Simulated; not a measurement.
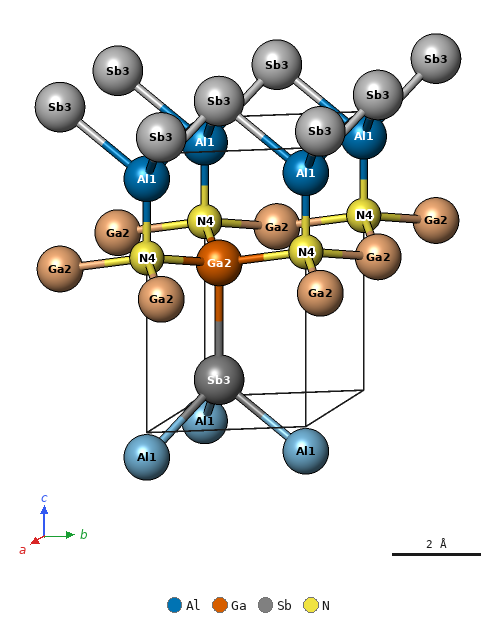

The input geometry (ball-and-stick view of the cell of the calculation, seen slightly off an axis; neighbours outside the cell are drawn fainter; atoms are numbered from 1 in the order of the input). Near neighbours in the crystal (not all of them lie inside the picture): Al has 1 N at 1.87 Å and 3 Sb at 2.61 Å; Ga has 3 N at 2.18 Å and 1 Sb at 2.76 Å; Sb has 3 Al at 2.61 Å and 1 Ga at 2.76 Å; N has 1 Al at 1.87 Å and 3 Ga at 2.18 Å.

AlGaSbN: geometry relaxation (part 1 of 2)

AlGaSbN (P3m1, 4 atoms in the cell), computed with DFT PBE, scalar-relativistic, plane waves, PAW, no spin polarisation.

It belongs to a series of runs on one base structure; here: cell and atoms relaxed tightly for response. Figures and captions count atoms from 1; the log counts them from 0 in places.

**Output**
```
band count auto-derived: 23 (N_el = 36.0; filled up to band 18; 22 by the electrons, moments and atoms)
Engine: dft, aarch64-unknown-linux-gnu
Pseudopotentials: kind: paw
Pseudopotential: Al, paw, valence charge 3, recommended cutoff 420 eV (normal), Al.paw
Pseudopotential: Ga, paw, valence charge 13, recommended cutoff 420 eV (normal), Ga.paw
Pseudopotential: Sb, paw, valence charge 15, recommended cutoff 420 eV (normal), Sb.paw
Pseudopotential: N, paw, valence charge 5, recommended cutoff 420 eV (normal), N.paw
Functional definition: PBE
  parameter kappa = 0.804
  parameter beta = 0.06672455060314922
  exchange = pbe_x(kappa = kappa, mu = beta*pi^2/3)
  correlation = pbe_c(beta = beta)
Crystal: 4 atoms, lattice volume = 78.156 Å³
Basis set: ecut = 420 eV, 1535 PW (Γ), exchange–correlation on 50×50×90 points (8 copies of the dense FFT grid, shifted against one another)
Bands: 23, of which v1, the nominal top of the filled ones, is band 18 counted from 1 (17 counted from 0)
Symmetry: 6 space group operations
Space group: P3m1 (ITA 156), of the structure as read, at distance tolerance 4.3e-5 Å
k-points: 100 of 864 (time reversal used)
Non-local potential: Al, projectors of the file, l = 0: 2, l = 1: 2, l = 2: 1
Non-local potential: Ga, projectors of the file, l = 0: 2, l = 1: 2, l = 2: 3, l = 3: 1
Non-local potential: Sb, projectors of the file, l = 0: 2, l = 1: 2, l = 2: 2, l = 3: 2
Non-local potential: N, projectors of the file, l = 0: 2, l = 1: 2, l = 2: 1
PAW form: soft (Blöchl's): semilocal exchange-correlation on the pseudo side does not see the compensation charge
PAW one-centre angular grid: Al, 110 points (default); XC on 64 Gauss nodes
PAW one-centre angular grid: Ga, 590 points (default); XC on 64 Gauss nodes
PAW one-centre angular grid: Sb, 590 points (default); XC on 64 Gauss nodes
PAW one-centre angular grid: N, 110 points (default); XC on 64 Gauss nodes
Initial density: superposition of atomic densities (neutral atoms: chi_scale 0, normalization atom), corrected by the library's trained network
Initial wavefunctions: pseudopotential atomic-orbital guess
Functional: x = pbe(κ = 0.804, μ = 0.2195149727645171), c = pbe(β = 0.06672455060314922)
SCF iter   1: F=—  HF=-11188.732579 eV  |F-HF|=—  |Δ(HF+E_count)|=         —  Δρ=2.87e-3  dr2=1.48e-2  ethr=1.77e-3  ⟨swp⟩=5.9  Hψ=11614  notcnv=0
preconditioner: auto → Kerker (q_TF=auto, 2.398 Å⁻¹)  [metal: Δε(μ)=0.016 eV  Ē_g=12.790 eV  σ=0.150 eV  W_gap=0.03  n_scr=22 (ndim 8)  ℏωp=21.4 eV  f_vac=0.004  D(μ)=1.34/eV (n_scr^D=2)]
SCF iter   2: F=—  HF=-11188.730985 eV  |F-HF|=—  |Δ(HF+E_count)|=   1.59e-3  Δρ=1.80e-3  dr2=7.74e-3  ethr=4.12e-5  ⟨swp⟩=1.0  Hψ=3100  notcnv=0
SCF iter   3: F=—  HF=-11188.730295 eV  |F-HF|=—  |Δ(HF+E_count)|=   6.90e-4  Δρ=8.38e-4  dr2=5.74e-4  ethr=2.15e-5  ⟨swp⟩=2.8  Hψ=3963  notcnv=0
SCF iter   4: F=—  HF=-11188.730077 eV  |F-HF|=—  |Δ(HF+E_count)|=   2.18e-4  Δρ=3.84e-4  dr2=1.70e-4  ethr=1.59e-6  ⟨swp⟩=2.0  Hψ=3752  notcnv=0
SCF iter   5: F=—  HF=-11188.730103 eV  |F-HF|=—  |Δ(HF+E_count)|=   2.60e-5  Δρ=2.50e-4  dr2=5.88e-5  ethr=4.73e-7  ⟨swp⟩=2.0  Hψ=4104  notcnv=0
SCF iter   6: F=—  HF=-11188.730080 eV  |F-HF|=—  |Δ(HF+E_count)|=   2.30e-5  Δρ=1.05e-4  dr2=1.18e-5  ethr=1.63e-7  ⟨swp⟩=2.0  Hψ=3535  notcnv=0
SCF iter   7: F=—  HF=-11188.730080 eV  |F-HF|=—  |Δ(HF+E_count)|=   3.04e-7  Δρ=2.76e-5  dr2=1.21e-6  ethr=3.26e-8  ⟨swp⟩=2.0  Hψ=4107  notcnv=0
SCF iter   8: F=—  HF=-11188.730081 eV  |F-HF|=—  |Δ(HF+E_count)|=   6.10e-7  Δρ=2.37e-5  dr2=6.07e-7  ethr=3.35e-9  ⟨swp⟩=2.0  Hψ=3612  notcnv=0
SCF iter   9: F=-11188.730081 eV  HF=-11188.730081 eV  |F-HF|=1.11e-8  |Δ(HF+E_count)|=   4.88e-8  Δρ=6.78e-6  dr2=6.63e-8  ethr=2.78e-10  ⟨swp⟩=3.3  Hψ=8861  notcnv=0
SCF 1 converged in 9 iterations: F = -11188.730081 eV  dr2 = 6.63e-8
  greatest PAW one-centre occupation: 0.996 electrons in one spin orbital (limit 2), on the Sb atom at site 2 (counted from 0), in its partial waves of l = 2
relax step   1: F+E_penalty+E_count = -11188.73008085 eV  Δ(F+E_penalty+E_count) = +0.000e0 eV  max|allowed force component| = 9.355e-2 eV/Å  Δτ_max = 0.0000 Å  P = +0.094 GPa  Ω = 78.156 Å³  (9 SCF iters, dr2 threshold 1.00e-7 eV, accepted)
Crystal: 4 atoms, lattice volume = 78.303 Å³
Initial density: handed on by an earlier stage of this run
Initial wavefunctions: those handed on with the density
iter 1 solved again at ethr=2.64e-6 eV; its pass at ethr=3.10e-3 eV (dr2=9.50e-4 eV) is discarded
SCF iter   1: F=—  HF=-11188.731044 eV  |F-HF|=—  |Δ(HF+E_count)|=         —  Δρ=7.44e-4  dr2=9.47e-4  ethr=2.64e-6  ⟨swp⟩=2.0  Hψ=12488  notcnv=0
preconditioner: auto → Kerker (q_TF=auto, 2.397 Å⁻¹)  [metal: Δε(μ)=0.015 eV  Ē_g=12.755 eV  σ=0.150 eV  W_gap=0.02  n_scr=22 (ndim 8)  ℏωp=21.4 eV  f_vac=0.006  D(μ)=1.36/eV (n_scr^D=2)]
SCF iter   2: F=—  HF=-11188.730942 eV  |F-HF|=—  |Δ(HF+E_count)|=   1.02e-4  Δρ=3.55e-4  dr2=2.31e-4  ethr=2.63e-6  ⟨swp⟩=1.2  Hψ=2317  notcnv=0
SCF iter   3: F=—  HF=-11188.730869 eV  |F-HF|=—  |Δ(HF+E_count)|=   7.29e-5  Δρ=1.85e-4  dr2=7.83e-5  ethr=6.42e-7  ⟨swp⟩=2.0  Hψ=2538  notcnv=0
SCF iter   4: F=—  HF=-11188.730858 eV  |F-HF|=—  |Δ(HF+E_count)|=   1.07e-5  Δρ=5.42e-5  dr2=3.58e-6  ethr=2.18e-7  ⟨swp⟩=1.8  Hψ=2453  notcnv=0
SCF iter   5: F=—  HF=-11188.730858 eV  |F-HF|=—  |Δ(HF+E_count)|=   1.04e-7  Δρ=2.11e-5  dr2=5.66e-7  ethr=9.95e-9  ⟨swp⟩=2.0  Hψ=3575  notcnv=0
SCF iter   6: F=-11188.730858 eV  HF=-11188.730858 eV  |F-HF|=2.47e-7  |Δ(HF+E_count)|=   1.86e-7  Δρ=1.47e-5  dr2=1.70e-7  ethr=1.11e-9  ⟨swp⟩=5.8  Hψ=10157  notcnv=0
SCF 2 converged in 6 iterations: F = -11188.730858 eV  dr2 = 1.70e-7
relax step   2: F+E_penalty+E_count = -11188.73085825 eV  Δ(F+E_penalty+E_count) = -7.774e-4 eV  max|allowed force component| = 1.590e-2 eV/Å  Δτ_max = 0.0077 Å  P = -0.160 GPa  Ω = 78.303 Å³  energy of the carried Pulay correction = -1.439e-4 eV  (6 SCF iters, dr2 threshold 4.00e-7 eV, accepted)
Crystal: 4 atoms, lattice volume = 78.021 Å³
iter 1 solved again at ethr=8.04e-7 eV; its pass at ethr=3.10e-3 eV (dr2=2.89e-4 eV) is discarded
SCF iter   1: F=—  HF=-11188.731516 eV  |F-HF|=—  |Δ(HF+E_count)|=         —  Δρ=5.94e-4  dr2=3.11e-4  ethr=8.04e-7  ⟨swp⟩=2.0  Hψ=12276  notcnv=0
preconditioner: auto → Kerker (q_TF=auto, 2.398 Å⁻¹)  [metal: Δε(μ)=0.008 eV  Ē_g=12.762 eV  σ=0.150 eV  W_gap=0.01  n_scr=22 (ndim 8)  ℏωp=21.4 eV  f_vac=0.006  D(μ)=1.37/eV (n_scr^D=2)]
SCF iter   2: F=—  HF=-11188.731466 eV  |F-HF|=—  |Δ(HF+E_count)|=   5.00e-5  Δρ=2.22e-4  dr2=6.06e-5  ethr=8.04e-7  ⟨swp⟩=2.0  Hψ=2832  notcnv=0
SCF iter   3: F=—  HF=-11188.731395 eV  |F-HF|=—  |Δ(HF+E_count)|=   7.01e-5  Δρ=1.21e-4  dr2=2.40e-5  ethr=1.68e-7  ⟨swp⟩=1.0  Hψ=2300  notcnv=0
SCF iter   4: F=—  HF=-11188.731392 eV  |F-HF|=—  |Δ(HF+E_count)|=   2.93e-6  Δρ=3.01e-5  dr2=1.83e-6  ethr=6.67e-8  ⟨swp⟩=2.6  Hψ=3316  notcnv=0
SCF iter   5: F=—  HF=-11188.731392 eV  |F-HF|=—  |Δ(HF+E_count)|=   9.47e-8  Δρ=2.17e-5  dr2=6.10e-7  ethr=5.08e-9  ⟨swp⟩=2.0  Hψ=3035  notcnv=0
SCF iter   6: F=-11188.731392 eV  HF=-11188.731392 eV  |F-HF|=1.91e-9  |Δ(HF+E_count)|=   2.12e-7  Δρ=7.67e-6  dr2=7.65e-8  ethr=3.50e-10  ⟨swp⟩=3.6  Hψ=8923  notcnv=0
SCF 3 converged in 6 iterations: F = -11188.731392 eV  dr2 = 7.65e-8
relax step   3: F+E_penalty+E_count = -11188.73139219 eV  Δ(F+E_penalty+E_count) = -5.339e-4 eV  max|allowed force component| = 9.145e-3 eV/Å  Δτ_max = 0.0039 Å  P = +0.044 GPa  Ω = 78.021 Å³  energy of the carried Pulay correction = +1.316e-4 eV  (6 SCF iters, dr2 threshold 1.26e-7 eV, accepted)
Crystal: 4 atoms, lattice volume = 78.050 Å³
iter 1 solved again at ethr=5.93e-8 eV; its pass at ethr=3.10e-3 eV (dr2=2.14e-5 eV) is discarded
SCF iter   1: F=—  HF=-11188.731437 eV  |F-HF|=—  |Δ(HF+E_count)|=         —  Δρ=1.55e-4  dr2=2.23e-5  ethr=5.93e-8  ⟨swp⟩=2.1  Hψ=12179  notcnv=0
preconditioner: auto → Kerker (q_TF=auto, 2.398 Å⁻¹)  [metal: Δε(μ)=0.010 eV  Ē_g=12.761 eV  σ=0.150 eV  W_gap=0.02  n_scr=22 (ndim 8)  ℏωp=21.4 eV  f_vac=0.005  D(μ)=1.37/eV (n_scr^D=2)]
SCF iter   2: F=—  HF=-11188.731376 eV  |F-HF|=—  |Δ(HF+E_count)|=   6.07e-5  Δρ=7.37e-5  dr2=6.76e-6  ethr=5.93e-8  ⟨swp⟩=2.2  Hψ=2895  notcnv=0
SCF iter   3: F=—  HF=-11188.731373 eV  |F-HF|=—  |Δ(HF+E_count)|=   3.16e-6  Δρ=2.77e-5  dr2=1.20e-6  ethr=1.88e-8  ⟨swp⟩=2.4  Hψ=3616  notcnv=0
SCF iter   4: F=—  HF=-11188.731376 eV  |F-HF|=—  |Δ(HF+E_count)|=   3.04e-6  Δρ=9.12e-6  dr2=1.37e-7  ethr=3.32e-9  ⟨swp⟩=2.2  Hψ=3000  notcnv=0
SCF iter   5: F=—  HF=-11188.731376 eV  |F-HF|=—  |Δ(HF+E_count)|=   2.60e-8  Δρ=3.04e-6  dr2=1.39e-8  ethr=3.80e-10  ⟨swp⟩=2.2  Hψ=3548  notcnv=0
SCF iter   6: F=-11188.731376 eV  HF=-11188.731376 eV  |F-HF|=2.05e-9  |Δ(HF+E_count)|=   2.60e-9  Δρ=1.60e-6  dr2=3.82e-9  ethr=1.46e-11  ⟨swp⟩=4.6  Hψ=7829  notcnv=0
SCF 4 converged in 6 iterations: F = -11188.731376 eV  dr2 = 3.82e-9
relax step   4: F+E_penalty+E_count = -11188.73137600 eV  Δ(F+E_penalty+E_count) = +1.619e-5 eV  max|allowed force component| = 3.492e-3 eV/Å  Δτ_max = 0.0013 Å  P = +0.009 GPa  Ω = 78.050 Å³  energy of the carried Pulay correction = +1.029e-4 eV  (6 SCF iters, dr2 threshold 5.25e-9 eV, accepted)
Crystal: 4 atoms, lattice volume = 78.071 Å³
iter 1 solved again at ethr=3.03e-9 eV; its pass at ethr=3.10e-3 eV (dr2=1.09e-6 eV) is discarded
SCF iter   1: F=—  HF=-11188.731416 eV  |F-HF|=—  |Δ(HF+E_count)|=         —  Δρ=3.88e-5  dr2=1.03e-6  ethr=3.03e-9  ⟨swp⟩=2.2  Hψ=12101  notcnv=0
preconditioner: auto → Kerker (q_TF=auto, 2.398 Å⁻¹)  [metal: Δε(μ)=0.010 eV  Ē_g=12.760 eV  σ=0.150 eV  W_gap=0.02  n_scr=22 (ndim 8)  ℏωp=21.4 eV  f_vac=0.005  D(μ)=1.37/eV (n_scr^D=2)]
SCF iter   2: F=—  HF=-11188.731357 eV  |F-HF|=—  |Δ(HF+E_count)|=   5.87e-5  Δρ=1.97e-5  dr2=3.44e-7  ethr=2.87e-9  ⟨swp⟩=2.0  Hψ=3536  notcnv=0
SCF iter   3: F=—  HF=-11188.731357 eV  |F-HF|=—  |Δ(HF+E_count)|=   3.70e-8  Δρ=6.23e-6  dr2=5.15e-8  ethr=9.56e-10  ⟨swp⟩=2.4  Hψ=3556  notcnv=0
SCF iter   4: F=—  HF=-11188.731357 eV  |F-HF|=—  |Δ(HF+E_count)|=   3.88e-9  Δρ=2.56e-6  dr2=7.59e-9  ethr=1.43e-10  ⟨swp⟩=2.3  Hψ=3204  notcnv=0
SCF iter   5: F=—  HF=-11188.731357 eV  |F-HF|=—  |Δ(HF+E_count)|=  3.44e-10  Δρ=8.90e-7  dr2=1.12e-9  ethr=2.11e-11  ⟨swp⟩=2.0  Hψ=2688  notcnv=0
SCF iter   6: F=-11188.731357 eV  HF=-11188.731357 eV  |F-HF|=1.15e-10  |Δ(HF+E_count)|=  2.64e-10  Δρ=3.51e-7  dr2=3.13e-10  ethr=2.64e-12  ⟨swp⟩=4.3  Hψ=7471  notcnv=0
SCF 5 converged in 6 iterations: F = -11188.731357 eV  dr2 = 3.13e-10
relax step   5: F+E_penalty+E_count = -11188.73135709 eV  Δ(F+E_penalty+E_count) = +1.891e-5 eV  max|allowed force component| = 2.150e-3 eV/Å  Δτ_max = 0.0005 Å  P = -0.003 GPa  Ω = 78.071 Å³  energy of the carried Pulay correction = +8.282e-5 eV  (6 SCF iters, dr2 threshold 9.49e-10 eV, accepted)
Crystal: 4 atoms, lattice volume = 78.064 Å³
iter 1 solved again at ethr=1.31e-9 eV; its pass at ethr=3.10e-3 eV (dr2=4.71e-7 eV) is discarded
SCF iter   1: F=—  HF=-11188.731422 eV  |F-HF|=—  |Δ(HF+E_count)|=         —  Δρ=2.73e-5  dr2=4.95e-7  ethr=1.31e-9  ⟨swp⟩=3.0  Hψ=12311  notcnv=0
SCF iter   2: F=—  HF=-11188.731363 eV  |F-HF|=—  |Δ(HF+E_count)|=   5.90e-5  Δρ=1.10e-5  dr2=7.83e-8  ethr=1.31e-9  ⟨swp⟩=2.0  Hψ=3586  notcnv=0
SCF iter   3: F=—  HF=-11188.731363 eV  |F-HF|=—  |Δ(HF+E_count)|=   8.43e-9  Δρ=3.92e-6  dr2=2.17e-8  ethr=2.18e-10  ⟨swp⟩=1.1  Hψ=2420  notcnv=0
SCF iter   4: F=—  HF=-11188.731363 eV  |F-HF|=—  |Δ(HF+E_count)|=   3.06e-9  Δρ=1.39e-6  dr2=2.77e-9  ethr=6.03e-11  ⟨swp⟩=2.5  Hψ=3554  notcnv=0
SCF iter   5: F=—  HF=-11188.731363 eV  |F-HF|=—  |Δ(HF+E_count)|=  1.26e-10  Δρ=7.07e-7  dr2=5.03e-10  ethr=7.70e-12  ⟨swp⟩=2.0  Hψ=3599  notcnv=0
SCF iter   6: F=-11188.731363 eV  HF=-11188.731363 eV  |F-HF|=5.64e-11  |Δ(HF+E_count)|=  1.91e-10  Δρ=3.19e-7  dr2=1.39e-10  ethr=1.00e-12  ⟨swp⟩=4.1  Hψ=7682  notcnv=0
SCF 6 converged in 6 iterations: F = -11188.731363 eV  dr2 = 1.39e-10
relax step   6: F+E_penalty+E_count = -11188.73136328 eV  Δ(F+E_penalty+E_count) = -6.185e-6 eV  max|allowed force component| = 3.691e-3 eV/Å  Δτ_max = 0.0003 Å  P = -0.004 GPa  Ω = 78.064 Å³  energy of the carried Pulay correction = +8.916e-5 eV  (6 SCF iters, dr2 threshold 2.89e-10 eV, rejected (line search))
iter 1 solved again at ethr=6.53e-10 eV; its pass at ethr=3.10e-3 eV (dr2=2.35e-7 eV) is discarded
SCF iter   1: F=—  HF=-11188.731423 eV  |F-HF|=—  |Δ(HF+E_count)|=         —  Δρ=1.70e-5  dr2=2.36e-7  ethr=6.53e-10  ⟨swp⟩=2.0  Hψ=10656  notcnv=0
SCF iter   2: F=—  HF=-11188.731364 eV  |F-HF|=—  |Δ(HF+E_count)|=   5.89e-5  Δρ=9.57e-6  dr2=4.79e-8  ethr=6.53e-10  ⟨swp⟩=2.0  Hψ=3621  notcnv=0
SCF iter   3: F=—  HF=-11188.731364 eV  |F-HF|=—  |Δ(HF+E_count)|=   7.28e-9  Δρ=5.10e-6  dr2=1.85e-8  ethr=1.33e-10  ⟨swp⟩=1.1  Hψ=2315  notcnv=0
SCF iter   4: F=—  HF=-11188.731364 eV  |F-HF|=—  |Δ(HF+E_count)|=   3.98e-9  Δρ=1.05e-6  dr2=6.43e-10  ethr=5.13e-11  ⟨swp⟩=2.0  Hψ=3218  notcnv=0
SCF iter   5: F=—  HF=-11188.731364 eV  |F-HF|=—  |Δ(HF+E_count)|=  2.55e-11  Δρ=3.74e-7  dr2=1.95e-10  ethr=1.79e-12  ⟨swp⟩=2.0  Hψ=3459  notcnv=0
SCF iter   6: F=—  HF=-11188.731364 eV  |F-HF|=—  |Δ(HF+E_count)|=  2.91e-11  Δρ=2.25e-7  dr2=8.35e-11  ethr=1.00e-12  ⟨swp⟩=2.0  Hψ=2900  notcnv=0
SCF iter   7: F=—  HF=-11188.731364 eV  |F-HF|=—  |Δ(HF+E_count)|=  1.82e-11  Δρ=8.54e-8  dr2=1.12e-11  ethr=1.00e-12  ⟨swp⟩=1.0  Hψ=2300  notcnv=0
SCF iter   8: F=-11188.731364 eV  HF=-11188.731364 eV  |F-HF|=3.64e-12  |Δ(HF+E_count)|=  3.64e-12  Δρ=2.29e-8  dr2=9.54e-13  ethr=1.00e-12  ⟨swp⟩=5.0  Hψ=9355  notcnv=0
SCF 7 converged in 8 iterations: F = -11188.731364 eV  dr2 = 9.54e-13
relax step   7: F+E_penalty+E_count = -11188.73136414 eV  Δ(F+E_penalty+E_count) = -7.049e-6 eV  max|allowed force component| = 1.825e-5 eV/Å  Δτ_max = 0.0001 Å  P = -0.000 GPa  Ω = 78.064 Å³  energy of the carried Pulay correction = +8.958e-5 eV  (8 SCF iters, accepted)
Initial wavefunctions: pseudopotential atomic-orbital guess (no wavefunctions were taken with the density)
iter 1 solved again at ethr=4.24e-7 eV; its pass at ethr=3.10e-3 eV (dr2=1.53e-4 eV) is discarded
SCF iter   1: F=—  HF=-11188.731280 eV  |F-HF|=—  |Δ(HF+E_count)|=         —  Δρ=9.56e-5  dr2=2.15e-7  ethr=4.24e-7  ⟨swp⟩=3.0  Hψ=16839  notcnv=0
eigensolver tolerance schedule: the retry pair's looser diagonalisation over-reported the residual by 706.87 of it (diagonalisation noise at 0.11 of the residual, at the tolerance the schedule requests for it); recorded, not acted on — ethr = c·dr2/N_el stays at c = 1.0e-1
SCF iter   2: F=—  HF=-11188.731287 eV  |F-HF|=—  |Δ(HF+E_count)|=   7.74e-6  Δρ=4.84e-5  dr2=4.95e-8  ethr=5.99e-10  ⟨swp⟩=3.0  Hψ=4511  notcnv=0
SCF iter   3: F=—  HF=-11188.731312 eV  |F-HF|=—  |Δ(HF+E_count)|=   2.43e-5  Δρ=1.10e-5  dr2=2.87e-9  ethr=1.37e-10  ⟨swp⟩=2.0  Hψ=2885  notcnv=0
SCF iter   4: F=—  HF=-11188.731313 eV  |F-HF|=—  |Δ(HF+E_count)|=   1.29e-6  Δρ=7.22e-7  dr2=2.77e-10  ethr=7.97e-12  ⟨swp⟩=2.0  Hψ=3567  notcnv=0
SCF iter   5: F=—  HF=-11188.731313 eV  |F-HF|=—  |Δ(HF+E_count)|=  2.91e-11  Δρ=2.45e-7  dr2=3.65e-11  ethr=1.00e-12  ⟨swp⟩=2.0  Hψ=3314  notcnv=0
SCF iter   6: F=—  HF=-11188.731313 eV  |F-HF|=—  |Δ(HF+E_count)|=  4.37e-11  Δρ=9.91e-8  dr2=1.27e-11  ethr=1.00e-12  ⟨swp⟩=1.0  Hψ=2300  notcnv=0
SCF iter   7: F=—  HF=-11188.731313 eV  |F-HF|=—  |Δ(HF+E_count)|=  5.46e-12  Δρ=4.51e-8  dr2=2.87e-12  ethr=1.00e-12  ⟨swp⟩=1.0  Hψ=2300  notcnv=0
SCF iter   8: F=-11188.731313 eV  HF=-11188.731313 eV  |F-HF|=3.64e-12  |Δ(HF+E_count)|=  3.64e-12  Δρ=2.13e-8  dr2=8.34e-13  ethr=1.00e-12  ⟨swp⟩=5.0  Hψ=8564  notcnv=0
SCF 8 converged in 8 iterations: F = -11188.731313 eV  dr2 = 8.34e-13
relax step   8: F+E_penalty+E_count = -11188.73131294 eV  Δ(F+E_penalty+E_count) = +5.120e-5 eV  max|allowed force component| = 5.171e-5 eV/Å  Δτ_max = 0.0000 Å  P = +0.000 GPa  Ω = 78.064 Å³  stress off target by 1.71e-2 GPa  SCF on the basis re-selected at this cell (its energy is not comparable with the rows above)  (8 SCF iters)
basis re-selected at this cell: Δ(F+E_penalty+E_count) = +5.120e-5 eV, ΔP = +0.000 GPa vs the last step (what re-selecting the basis moved, of the pressure what is left beyond the Pulay correction that the steps carried, after the strain that the cell walked since its last selection, with what the two solves' SCF thresholds leave and, on support functions, any second-order correction that the steps lacked; it is no measure of the basis error at this ecutwfc). This SCF's stress stands 1.71e-2 GPa from its target on what of the cell is left free (relax.cell.stress_tol is 1.00e-2 GPa) and its largest allowed force component is 5.17e-5 eV/Å (relax.f_tol is 1.00e-3 eV/Å): not within both, so this SCF does not close the relaxation
Crystal: 4 atoms, lattice volume = 78.056 Å³
iter 1 solved again at ethr=1.51e-9 eV; its pass at ethr=3.10e-3 eV (dr2=5.42e-7 eV) is discarded
```

Run time: the PBE cell relaxation behind this (4 atoms in its input) needed 81 s (wall time) on 2 threads of Arm Neoverse V2, with a peak memory of 0.47 GiB. The command was `dft run input.yaml --threads 2 --pin off --max-ram 7168MiB --backend cpu --events-out ev --progress --plain --runs-dir out`. The host was shared, so the time is rough. The program was a development build.
